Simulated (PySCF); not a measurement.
# H₂: geometry relaxation

- system: H₂
- method: RKS PBE0-D4/def2-TZVP, density fitting (PySCF 2.14.0)

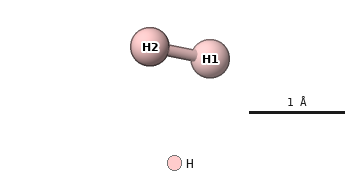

*The starting structure (ball-and-stick view, seen at a tilt; atoms are numbered from 1 in the order of the input).*

Bond lengths as drawn: H–H 0.75 Å.

The input
```python
import json, numpy as np
from pyscf import gto, scf, dft, mp, cc
EV, BOHR = 27.211386245988, 0.529177210903
mol = gto.M(atom="""
H -0.983114 -2.056253 -2.995939
H -0.499443 -1.549142 -2.735287
""", basis="def2-tzvp", charge=0, spin=0, max_memory=8670, verbose=0)
def mean_field(mol, dm=None):
    mf = dft.RKS(mol, xc="pbe0").density_fit()
    mf.conv_tol = 1e-9; mf.grids.level = 4
    mf.kernel(dm0=dm)
    if not mf.converged: mf = mf.newton().run(mf.mo_coeff, mf.mo_occ)
    assert mf.converged
    return mf
def d4(mol):
    from pyscf.dispersion.dftd4 import DFTD4Dispersion
    real = gto.M(atom=[(mol.atom_pure_symbol(i), mol.atom_coord(i)) for i in range(2)], unit='B', charge=mol.charge, spin=None, basis='def2-svp', verbose=0)
    r = DFTD4Dispersion(real, xc="pbe0", atm=True).get_dispersion(grad=True); return r["energy"], r["gradient"]
def energy_and_gradient(mol, dm=None):
    mf = mean_field(mol, dm); e, g = d4(mol)
    return mf, (mf.e_tot + e) * EV, (mf.nuc_grad_method().kernel()[:2] + g) * EV / BOHR
out = {}
# rational-function steps on a BFGS-updated Hessian; the first Hessian (eV/A^2) comes from GFN2-xTB
H = np.load("h0.npy"); x = mol.atom_coords(unit="A").ravel(); dm = old = None; trust = 0.2; steps = []
for it in range(90):
    mol.set_geom_(x.reshape(-1, 3), unit="A"); mf, e, g = energy_and_gradient(mol, dm); g = g.ravel(); dm = mf.make_rdm1()
    print(f"relax step {it + 1}: E = {e:.6f} eV, largest force component {abs(g).max():.4f} eV/A", flush=True); steps.append([e, x.reshape(-1, 3).tolist(), (-g).reshape(-1, 3).tolist()])
    if abs(g).max() < 0.008: out['converged'] = True; break
    if old is not None:
        s, z = x - old[0], g - old[1]
        if s @ z > 1e-8: H = H + np.outer(z, z) / (s @ z) - np.outer(H @ s, H @ s) / (s @ H @ s)
        trust = max(0.03, trust / 2) if e > old[2] + 1e-4 else min(0.35, trust * 1.3)
    w, V = np.linalg.eigh(H); w = np.maximum(abs(w), 0.08); f = V.T @ g; M = np.diag(np.append(w, 0.0)); M[-1, :-1] = M[:-1, -1] = f
    dx = V @ (-f / (w - np.linalg.eigvalsh(M)[0])); big = np.linalg.norm(dx.reshape(-1, 3), axis=1).max(); dx *= min(1, trust / big)
    old = (x, g, e); x = x + dx
out.update(energy=e, forces=steps[-1][2], positions=steps[-1][1], steps=steps)
out['s2'] = mf.spin_square()[0]; out['nelec'] = mol.nelec
print(f"Total energy {out['energy']:.6f} eV, <S^2> {out['s2']:.4f}")
json.dump(out, open("out.json", "w"), default=float)
```

Command:
```bash
OMP_NUM_THREADS=4 python run.py
```

Log
```
relax step 1: E = -31.790750 eV, largest force component 0.0403 eV/A
relax step 2: E = -31.790799 eV, largest force component 0.0052 eV/A
Total energy -31.790799 eV, <S^2> 0.0000
```

Trajectory as extended XYZ (Å, eV, eV/Å), 2 frames, from step=1 to step=2
```
2
Properties=species:S:1:pos:R:3:forces:R:3 step=1 energy=-31.79075
H    -0.9831   -2.0563   -2.9959    0.0384   0.0403   0.0207
H    -0.4994   -1.5491   -2.7353   -0.0384  -0.0403  -0.0207
2
Properties=species:S:1:pos:R:3:forces:R:3 step=2 energy=-31.79080
H    -0.9825   -2.0556   -2.9956   -0.0050  -0.0052  -0.0027
H    -0.5000   -1.5498   -2.7356    0.0050   0.0052   0.0027
```

Summary

| quantity | value |
| --- | --- |
| outcome | converged |
| total energy | −31.7908 eV |
| largest force (length of the vector) at the end | 0.008 eV/Å |
| hardware | 4 threads of Arm Neoverse V1, 23 GiB of memory available, shared host |
| wall time | 1 s (CPU time 1.2 s) |
| peak memory | 0.17 GiB |
